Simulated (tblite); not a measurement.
## C₂H₇FNSi₂: geometry relaxation (part 2 of 4)

C₂H₇FNSi₂, multiplicity 2; GFN2-xTB geometry optimisation, gas phase (tblite 0.8.0). It belongs to a series of runs on one base structure; here: H removed from Si.

Geometry of the input (Å):
```
C  -2.4384  1.1850  -0.1431
N  -1.3560  0.6697  0.2497
Si -0.7667  -0.8925  -0.3593
F  -1.1048  -1.1089  -2.0069
Si 1.4050  -1.0737  0.0723
C  2.2886  0.4180  -0.6072
H  -3.0875  0.7084  -0.8941
H  -2.7387  2.1504  0.2839
H  -1.4784  -1.9630  0.3684
H  1.9139  -2.2541  -0.6260
H  1.5835  1.2493  -0.7786
H  2.7428  0.1644  -1.5765
H  3.0324  0.7474  0.1578
```

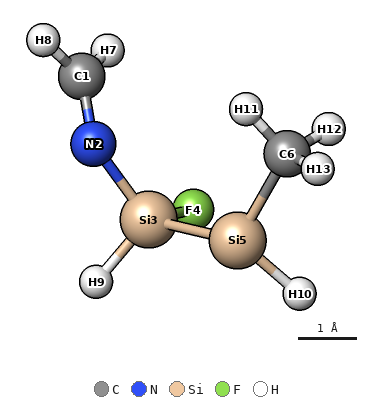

**Figure 1.** The geometry at step 73 of the log (ball-and-stick view, seen at a tilt; atoms are numbered from 1 in the order of the input).

Trajectory as extended XYZ, continued:
```
13
Properties=species:S:1:pos:R:3:forces:R:3 step=42 energy=-515.40619
C    -2.4086    1.2285   -0.1760    0.0080  -0.0170  -0.0100
N    -1.5216    0.4156    0.1903   -0.0430   0.0470  -0.0700
Si   -0.9368   -1.0802   -0.3868    0.0060   0.0000   0.0640
F    -1.3968   -1.4594   -1.9107   -0.0100   0.0070   0.0250
Si    1.3166   -0.9918   -0.0720    0.0270   0.0310   0.0670
C     2.3587    0.5120   -0.6152   -0.0300  -0.0100   0.0040
H    -3.0529    1.0972   -1.0511    0.0610   0.0260   0.0410
H    -2.5614    2.1403    0.3985    0.0110  -0.0580  -0.0280
H    -1.5825   -2.1366    0.3798   -0.0240  -0.0230  -0.0210
H     2.0786   -2.2017   -0.4240    0.0280  -0.0190  -0.0370
H     1.7391    1.4054   -0.6287    0.0280   0.0200  -0.0350
H     2.7666    0.3634   -1.6139   -0.0360   0.0520  -0.0010
H     3.1964    0.7078    0.0500   -0.0250  -0.0550   0.0030
13
Properties=species:S:1:pos:R:3:forces:R:3 step=45 energy=-515.41052
C    -2.4060    1.2363   -0.1849    0.0780   0.0210  -0.0510
N    -1.5301    0.4115    0.1801   -0.0530  -0.0220  -0.0080
Si   -0.9317   -1.0857   -0.3715    0.0190   0.0020   0.0260
F    -1.3589   -1.4907   -1.8988   -0.0210   0.0030   0.0410
Si    1.3261   -1.0063   -0.0659   -0.0200  -0.0300   0.0250
C     2.3401    0.5118   -0.6132   -0.0010   0.0220  -0.0420
H    -3.0161    1.1410   -1.0886    0.0340   0.0090   0.0650
H    -2.5649    2.1316    0.4132   -0.0150  -0.0470  -0.0430
H    -1.5867   -2.1296    0.4057   -0.0190  -0.0020  -0.0330
H     2.0863   -2.2141   -0.4455    0.0000   0.0500  -0.0190
H     1.7252    1.4071   -0.5971   -0.0240   0.0380   0.0570
H     2.7177    0.4021   -1.6277    0.0070  -0.0430  -0.0240
H     3.1947    0.6855    0.0345    0.0140  -0.0020   0.0050
13
Properties=species:S:1:pos:R:3:forces:R:3 step=49 energy=-515.41408
C    -2.3859    1.2536   -0.2039   -0.0040  -0.0010   0.0030
N    -1.5647    0.3784    0.1629    0.0520  -0.0200   0.0450
Si   -0.9355   -1.1074   -0.3674   -0.0070  -0.0120   0.0140
F    -1.3499   -1.5670   -1.8809   -0.0150   0.0060  -0.0040
Si    1.3238   -1.0104   -0.0702    0.0040   0.0550   0.0260
C     2.3242    0.5221   -0.6149   -0.0140  -0.0150   0.0150
H    -2.9600    1.2254   -1.1316    0.0120  -0.0190  -0.0460
H    -2.5552    2.1153    0.4362    0.0070   0.0260  -0.0090
H    -1.5866   -2.1322    0.4360   -0.0220  -0.0190  -0.0120
H     2.0977   -2.2064   -0.4519    0.0090   0.0230  -0.0420
H     1.7204    1.4227   -0.5330    0.0000  -0.0020   0.0240
H     2.6615    0.4474   -1.6475   -0.0250  -0.0300   0.0080
H     3.2058    0.6589    0.0064    0.0030   0.0070  -0.0220
13
Properties=species:S:1:pos:R:3:forces:R:3 step=52 energy=-515.41672
C    -2.3718    1.2572   -0.2132   -0.0490  -0.0250   0.0300
N    -1.5634    0.3767    0.1710    0.0010   0.0200   0.0080
Si   -0.9278   -1.1105   -0.3496   -0.0420   0.0030   0.0180
F    -1.3237   -1.5709   -1.8668   -0.0220   0.0020  -0.0270
Si    1.3319   -1.0148   -0.0561   -0.0430  -0.0360   0.0080
C     2.3080    0.5225   -0.6153    0.0180  -0.0230   0.0570
H    -2.9304    1.2356   -1.1529    0.0720  -0.0320  -0.0070
H    -2.5633    2.1127    0.4310    0.0420   0.0060  -0.0320
H    -1.6013   -2.1301    0.4421    0.0000  -0.0120  -0.0020
H     2.1024   -2.1988   -0.4836    0.0020   0.0220  -0.0210
H     1.7075    1.4208   -0.5025   -0.0030   0.0200  -0.0280
H     2.6271    0.4525   -1.6534   -0.0530   0.0100  -0.0080
H     3.2005    0.6475   -0.0103    0.0770   0.0440   0.0030
13
Properties=species:S:1:pos:R:3:forces:R:3 step=55 energy=-515.42111
C    -2.3606    1.2520   -0.2166    0.0440  -0.0270  -0.0070
N    -1.5530    0.3777    0.1870   -0.0950   0.0090  -0.0030
Si   -0.9320   -1.1184   -0.3307   -0.0240   0.0140  -0.0560
F    -1.3242   -1.5645   -1.8561   -0.0060   0.0230   0.0190
Si    1.3281   -1.0127   -0.0334   -0.0070  -0.0730  -0.0280
C     2.2981    0.5236   -0.6050    0.0340   0.0530   0.0060
H    -2.8929    1.2259   -1.1722    0.0560  -0.0380   0.0400
H    -2.5575    2.1159    0.4139    0.0250   0.0030  -0.0270
H    -1.6211   -2.1453    0.4358    0.0060  -0.0020   0.0260
H     2.1065   -2.1710   -0.5198   -0.0260   0.0000   0.0200
H     1.7059    1.4290   -0.4838    0.0400  -0.0420  -0.0340
H     2.5886    0.4412   -1.6533   -0.0610   0.0500   0.0680
H     3.2097    0.6471   -0.0255    0.0140   0.0280  -0.0250
13
Properties=species:S:1:pos:R:3:forces:R:3 step=59 energy=-515.42644
C    -2.3305    1.2645   -0.2369    0.0290  -0.0170  -0.0040
N    -1.5934    0.3435    0.1943   -0.0130   0.0130  -0.0050
Si   -0.9400   -1.1387   -0.3118   -0.0100  -0.0250   0.0270
F    -1.2918   -1.6280   -1.8311   -0.0220   0.0280  -0.0210
Si    1.3271   -1.0293   -0.0288    0.0240   0.0600  -0.0020
C     2.2730    0.5314   -0.5911   -0.0230  -0.0010  -0.0100
H    -2.7818    1.2887   -1.2322    0.0210  -0.0090   0.0280
H    -2.5465    2.1103    0.4120    0.0100  -0.0020  -0.0450
H    -1.6394   -2.1460    0.4730    0.0310  -0.0080   0.0050
H     2.1189   -2.1502   -0.5669   -0.0140  -0.0750  -0.0060
H     1.6935    1.4312   -0.3980    0.0370  -0.0020   0.0170
H     2.4774    0.4928   -1.6611   -0.0130   0.0280   0.0370
H     3.2293    0.6304   -0.0810   -0.0570   0.0100  -0.0220
13
Properties=species:S:1:pos:R:3:forces:R:3 step=62 energy=-515.42875
C    -2.2985    1.2720   -0.2565   -0.0330  -0.0230   0.0140
N    -1.6127    0.3243    0.1977    0.0460  -0.0300   0.0290
Si   -0.9409   -1.1545   -0.2885    0.0320   0.0000  -0.0070
F    -1.2639   -1.6547   -1.8112   -0.0250   0.0230   0.0090
Si    1.3323   -1.0385   -0.0194   -0.0130  -0.0720   0.0010
C     2.2448    0.5369   -0.5792   -0.0090   0.0280  -0.0070
H    -2.6927    1.3233   -1.2727    0.0050   0.0050  -0.0320
H    -2.5424    2.1033    0.3993    0.0230   0.0400  -0.0300
H    -1.6463   -2.1507    0.5016    0.0200  -0.0300   0.0040
H     2.1170   -2.1438   -0.6141   -0.0530  -0.0050   0.0320
H     1.6891    1.4356   -0.3318   -0.0400   0.0400   0.0560
H     2.3811    0.5266   -1.6574    0.0270   0.0290  -0.0820
H     3.2287    0.6206   -0.1275    0.0190  -0.0050   0.0140
13
Properties=species:S:1:pos:R:3:forces:R:3 step=66 energy=-515.43261
C    -2.2611    1.2674   -0.2751    0.0540   0.0030  -0.0160
N    -1.6340    0.2948    0.2130   -0.0050   0.0690  -0.0110
Si   -0.9411   -1.1787   -0.2629   -0.0140   0.0180   0.0170
F    -1.2569   -1.6732   -1.7890   -0.0150   0.0120   0.0310
Si    1.3357   -1.0532   -0.0093   -0.0190   0.0790  -0.0300
C     2.2104    0.5522   -0.5685   -0.0140  -0.0120   0.0110
H    -2.5736    1.3517   -1.3177   -0.0050  -0.0610  -0.0350
H    -2.5198    2.1103    0.3606    0.0220  -0.0250   0.0370
H    -1.6456   -2.1722    0.5322    0.0250  -0.0240  -0.0250
H     2.0970   -2.1408   -0.6591   -0.0040  -0.0150   0.0150
H     1.6872    1.4482   -0.2406   -0.0310  -0.0740   0.0020
H     2.2714    0.5819   -1.6552   -0.0110   0.0500  -0.0120
H     3.2262    0.6122   -0.1881    0.0190  -0.0210   0.0160
13
Properties=species:S:1:pos:R:3:forces:R:3 step=69 energy=-515.43705
C    -2.2533    1.2595   -0.2767    0.0810   0.0050  -0.0010
N    -1.6153    0.3055    0.2353   -0.0430   0.0500  -0.0340
Si   -0.9406   -1.1739   -0.2553   -0.0110   0.0040   0.0440
F    -1.2759   -1.6353   -1.7853   -0.0350  -0.0090  -0.0280
Si    1.3323   -1.0434   -0.0196   -0.0320  -0.0710   0.0160
C     2.2070    0.5549   -0.5750    0.0860  -0.0140   0.0290
H    -2.5723    1.3086   -1.3200   -0.0180  -0.0430  -0.0040
H    -2.5034    2.1209    0.3369    0.0020  -0.0150   0.0180
H    -1.6310   -2.1920    0.5214    0.0140   0.0120  -0.0140
H     2.0741   -2.1569   -0.6471    0.0180   0.0140   0.0020
H     1.6774    1.4374   -0.2308   -0.0590   0.0390  -0.0100
H     2.2774    0.6029   -1.6599   -0.0290   0.0390  -0.0190
H     3.2192    0.6123   -0.1836    0.0270  -0.0110  -0.0010
13
Properties=species:S:1:pos:R:3:forces:R:3 step=73 energy=-515.43889
C    -2.2291    1.2600   -0.2879    0.0020  -0.0090   0.0030
N    -1.6201    0.2991    0.2446    0.0150   0.0150  -0.0090
Si   -0.9449   -1.1821   -0.2419   -0.0030  -0.0030  -0.0220
F    -1.2917   -1.6331   -1.7746   -0.0140   0.0000   0.0050
Si    1.3295   -1.0466   -0.0153    0.0090   0.0030  -0.0060
C     2.2001    0.5605   -0.5676   -0.0280   0.0010   0.0000
H    -2.5298    1.2995   -1.3373   -0.0080  -0.0060   0.0040
H    -2.4868    2.1236    0.3190    0.0060   0.0050  -0.0070
H    -1.6305   -2.2092    0.5244   -0.0010   0.0120   0.0110
H     2.0662   -2.1513   -0.6617    0.0270  -0.0010  -0.0030
H     1.6750    1.4393   -0.2005    0.0070  -0.0150   0.0180
H     2.2335    0.6306   -1.6541   -0.0030   0.0000   0.0030
H     3.2242    0.6102   -0.2068   -0.0100  -0.0010   0.0030
13
Properties=species:S:1:pos:R:3:forces:R:3 step=76 energy=-515.43938
C    -2.2149    1.2587   -0.2933   -0.0560   0.0190  -0.0100
N    -1.6164    0.2995    0.2526    0.0440  -0.0240  -0.0070
Si   -0.9445   -1.1844   -0.2358    0.0090   0.0080   0.0170
F    -1.2933   -1.6261   -1.7695   -0.0230  -0.0100  -0.0100
Si    1.3313   -1.0521   -0.0152   -0.0120  -0.0060  -0.0110
C     2.1886    0.5619   -0.5647    0.0220  -0.0110  -0.0100
H    -2.5079    1.2895   -1.3454    0.0010   0.0000   0.0020
H    -2.4810    2.1270    0.3037    0.0230  -0.0030  -0.0050
H    -1.6307   -2.2116    0.5305   -0.0010   0.0200   0.0010
H     2.0667   -2.1507   -0.6739    0.0260   0.0030  -0.0020
H     1.6720    1.4364   -0.1787   -0.0190   0.0070   0.0240
H     2.2075    0.6452   -1.6507   -0.0150  -0.0040   0.0060
H     3.2181    0.6071   -0.2194    0.0010   0.0010   0.0060
13
Properties=species:S:1:pos:R:3:forces:R:3 step=80 energy=-515.44224
C    -2.1843    1.2574   -0.3151   -0.0360   0.0380  -0.0260
N    -1.5757    0.3106    0.2382    0.0650  -0.0790   0.0260
Si   -0.9410   -1.1934   -0.2459    0.0250  -0.0110   0.0140
F    -1.3653   -1.6364   -1.7613    0.0120  -0.0170   0.0170
Si    1.3370   -1.0799   -0.0384    0.0080  -0.0130  -0.0230
C     2.1613    0.5629   -0.5492    0.0350  -0.0240   0.0350
H    -2.4909    1.2663   -1.3634   -0.0270   0.0180  -0.0030
H    -2.4357    2.1369    0.2706    0.0060   0.0270  -0.0140
H    -1.6237   -2.1919    0.5614   -0.0060   0.0080  -0.0150
H     2.1207   -2.1509   -0.6900   -0.0370   0.0190  -0.0030
H     1.6605    1.4079   -0.0895   -0.0850   0.0710   0.0070
H     2.1292    0.7019   -1.6277   -0.0280   0.0100  -0.0290
H     3.2033    0.6088   -0.2493    0.0680  -0.0470   0.0130
13
Properties=species:S:1:pos:R:3:forces:R:3 step=83 energy=-515.44331
C    -2.1853    1.2590   -0.3171    0.0230  -0.0120   0.0130
N    -1.5770    0.3078    0.2324   -0.0040   0.0220  -0.0090
Si   -0.9370   -1.1952   -0.2425   -0.0060  -0.0080  -0.0090
F    -1.3550   -1.6465   -1.7572    0.0170  -0.0190   0.0080
Si    1.3394   -1.0810   -0.0348    0.0150   0.0150  -0.0160
C     2.1614    0.5635   -0.5459   -0.0090   0.0220   0.0100
H    -2.4854    1.2795   -1.3678   -0.0190  -0.0010   0.0240
H    -2.4386    2.1343    0.2754    0.0090   0.0060  -0.0270
H    -1.6253   -2.1900    0.5631   -0.0070  -0.0040   0.0000
H     2.1164   -2.1478   -0.6976   -0.0160  -0.0020  -0.0100
H     1.6556    1.4106   -0.0877    0.0080  -0.0130  -0.0070
H     2.1192    0.7012   -1.6260   -0.0040   0.0010   0.0170
H     3.2074    0.6050   -0.2538   -0.0060  -0.0080   0.0060
13
Properties=species:S:1:pos:R:3:forces:R:3 step=87 energy=-515.44402
C    -2.1723    1.2571   -0.3233   -0.0100   0.0170  -0.0110
N    -1.5526    0.3168    0.2308    0.0010  -0.0120   0.0000
Si   -0.9318   -1.1965   -0.2435   -0.0020   0.0050   0.0130
F    -1.3704   -1.6455   -1.7524    0.0140  -0.0240  -0.0060
Si    1.3449   -1.0895   -0.0447   -0.0230  -0.0120   0.0120
C     2.1520    0.5654   -0.5380    0.0090  -0.0190  -0.0060
H    -2.4917    1.2616   -1.3678   -0.0150  -0.0200  -0.0090
H    -2.4223    2.1425    0.2542    0.0270   0.0140   0.0150
H    -1.6240   -2.1825    0.5700   -0.0050  -0.0010   0.0000
H     2.1244   -2.1515   -0.7101   -0.0090  -0.0020  -0.0210
H     1.6452    1.3994   -0.0606    0.0110   0.0250   0.0170
H     2.0925    0.7188   -1.6142    0.0080   0.0120  -0.0120
H     3.2017    0.6044   -0.2599   -0.0050   0.0170   0.0080
13
Properties=species:S:1:pos:R:3:forces:R:3 step=90 energy=-515.44543
C    -2.1574    1.2601   -0.3318   -0.0480  -0.0010  -0.0330
N    -1.5286    0.3223    0.2173   -0.0070   0.0100  -0.0260
Si   -0.9319   -1.2029   -0.2513   -0.0130   0.0080   0.0320
F    -1.3869   -1.6767   -1.7480    0.0140  -0.0060   0.0030
Si    1.3447   -1.0970   -0.0625    0.0090  -0.0320   0.0010
C     2.1447    0.5711   -0.5271    0.0190  -0.0120   0.0220
H    -2.5184    1.2462   -1.3637    0.0070  -0.0170   0.0090
H    -2.3823    2.1604    0.2342    0.0520  -0.0170   0.0220
H    -1.6208   -2.1752    0.5821   -0.0030   0.0040  -0.0010
H     2.1247   -2.1637   -0.7275   -0.0290   0.0650  -0.0060
H     1.6441    1.3938   -0.0232   -0.0040  -0.0010   0.0220
H     2.0651    0.7519   -1.5974    0.0340   0.0040  -0.0260
H     3.1985    0.6102   -0.2609   -0.0320  -0.0060  -0.0200
13
Properties=species:S:1:pos:R:3:forces:R:3 step=94 energy=-515.44814
C    -2.1594    1.2662   -0.3371    0.0150  -0.0380   0.0010
N    -1.5126    0.3287    0.1938   -0.0330   0.0070  -0.0360
Si   -0.9376   -1.2081   -0.2535   -0.0110  -0.0150  -0.0010
F    -1.3714   -1.7348   -1.7401    0.0130   0.0360   0.0110
Si    1.3393   -1.0983   -0.0675   -0.0060   0.0410  -0.0110
C     2.1435    0.5743   -0.5155   -0.0040   0.0380  -0.0220
H    -2.5704    1.2382   -1.3490   -0.0040   0.0160   0.0150
H    -2.3352    2.1769    0.2301    0.0180  -0.0150  -0.0200
H    -1.6390   -2.1663    0.5838    0.0040  -0.0020   0.0420
H     2.1202   -2.1435   -0.7594   -0.0040   0.0190  -0.0130
H     1.6494    1.4018   -0.0081    0.0170  -0.0790  -0.0170
H     2.0715    0.7612   -1.5880    0.0140  -0.0050   0.0570
H     3.1972    0.6040   -0.2491   -0.0200  -0.0040  -0.0030
13
Properties=species:S:1:pos:R:3:forces:R:3 step=97 energy=-515.45037
C    -2.1298    1.2641   -0.3587   -0.0330   0.0410  -0.0320
N    -1.4845    0.3294    0.1752    0.0190  -0.0520   0.0230
Si   -0.9417   -1.2240   -0.2497    0.0120  -0.0180   0.0370
F    -1.3919   -1.7684   -1.7224   -0.0050   0.0080  -0.0260
Si    1.3364   -1.1062   -0.0896   -0.0320   0.0020   0.0050
C     2.1210    0.5835   -0.4968    0.0400  -0.0270  -0.0650
H    -2.5792    1.2161   -1.3524   -0.0120   0.0180  -0.0190
H    -2.2628    2.1950    0.1858    0.0020   0.0050  -0.0040
H    -1.6455   -2.1569    0.6144    0.0150  -0.0040   0.0310
H     2.1295   -2.1237   -0.8053   -0.0010  -0.0040  -0.0290
H     1.6456    1.3817    0.0676    0.0070  -0.0070  -0.0310
H     2.0149    0.8134   -1.5587   -0.0100   0.0140   0.0920
H     3.1836    0.5965   -0.2690   -0.0030   0.0240   0.0180
13
Properties=species:S:1:pos:R:3:forces:R:3 step=101 energy=-515.45236
C    -2.1044    1.2652   -0.3834   -0.0180   0.0140  -0.0220
N    -1.4677    0.3220    0.1486   -0.0100   0.0050   0.0050
Si   -0.9482   -1.2456   -0.2418   -0.0070   0.0150  -0.0070
F    -1.3936   -1.8188   -1.7059   -0.0120  -0.0060   0.0260
Si    1.3300   -1.1125   -0.1120    0.0200  -0.0270  -0.0020
C     2.1069    0.5905   -0.4764   -0.0070  -0.0320   0.0210
H    -2.5965    1.2114   -1.3576    0.0210   0.0070   0.0130
H    -2.1827    2.2116    0.1452   -0.0180   0.0000  -0.0130
H    -1.6479   -2.1491    0.6558    0.0170  -0.0160   0.0060
H     2.1181   -2.1082   -0.8647    0.0010   0.0070  -0.0240
H     1.6505    1.3620    0.1359   -0.0130   0.0280   0.0300
H     1.9549    0.8703   -1.5163    0.0050   0.0090  -0.0480
H     3.1761    0.6016   -0.2872    0.0210  -0.0040   0.0160
13
Properties=species:S:1:pos:R:3:forces:R:3 step=104 energy=-515.45335
C    -2.0883    1.2655   -0.3957    0.0060  -0.0200   0.0130
N    -1.4721    0.3169    0.1527   -0.0290   0.0320  -0.0050
Si   -0.9480   -1.2513   -0.2278    0.0050   0.0160   0.0110
F    -1.3869   -1.8217   -1.6945   -0.0140  -0.0200   0.0320
Si    1.3342   -1.1225   -0.1067    0.0020   0.0110  -0.0340
C     2.0933    0.5905   -0.4682   -0.0100   0.0450   0.0110
H    -2.5567    1.2152   -1.3808    0.0140   0.0000  -0.0060
H    -2.1741    2.2122    0.1306   -0.0130   0.0010  -0.0070
H    -1.6458   -2.1536    0.6742    0.0220   0.0050  -0.0210
H     2.1112   -2.0953   -0.9003    0.0030  -0.0030  -0.0160
H     1.6516    1.3547    0.1690    0.0250  -0.0430  -0.0250
H     1.9080    0.8855   -1.5018    0.0250  -0.0200   0.0460
H     3.1693    0.6045   -0.3103   -0.0380  -0.0030   0.0020
```

Timing: the GFN2-xTB geometry optimisation behind this (13 atoms in its input) took 1.4 s of wall time on one thread of Arm Neoverse V1, with a peak memory of 0.18 GiB. The host was shared with other jobs.
